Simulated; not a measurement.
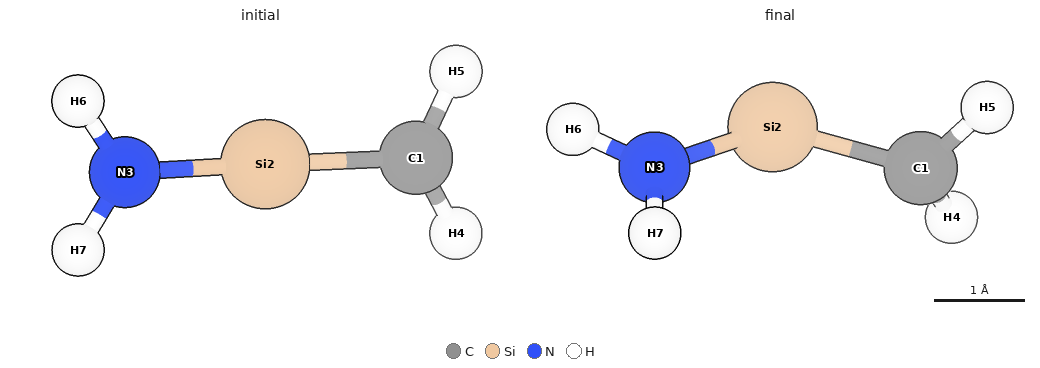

The structure of CH$_{4}$NSi (charge +1) before (left) and after (right) a relaxation, at one scale.

The picture is a ball-and-stick view, seen at a tilt.

The run was meant to prepare an end point of a later path (hydrogen shift) calculation, from a guessed geometry; whether the relaxed structure still is that end point isn't judged here.

Computed with RKS CAM-B3LYP-D4/def2-mTZVP. Settings: no spin polarisation; force threshold 0.02 eV/Å; at most 50 steps.

What changed between the two?

H7 moves most after the best rigid fit: 0.89 Å. Largest moves by element: H 0.89 Å, Si 0.56 Å, C 0.21 Å, N 0.12 Å. Near-neighbour distances that change, for instance: Si2–N3 1.665 → 1.640 Å, C1–Si2 1.742 → 1.722 Å, N3–H6 1.019 → 1.015 Å. Bond angles that change, for instance: C1–Si2–N3 175.4° → 136.7°. After 14 accepted moves (18 points after the start) the energy has fallen by 87.3 kJ/mol. Largest force component: 1.6 eV/Å at the start, 0.014 eV/Å at the end. The line search rejected the trial steps at points 7, 13, 15, 16 of the run, counted from 0. Cost: 27 s on 2 threads of Arm Neoverse V1 (shared host), peak memory 0.15 GiB.
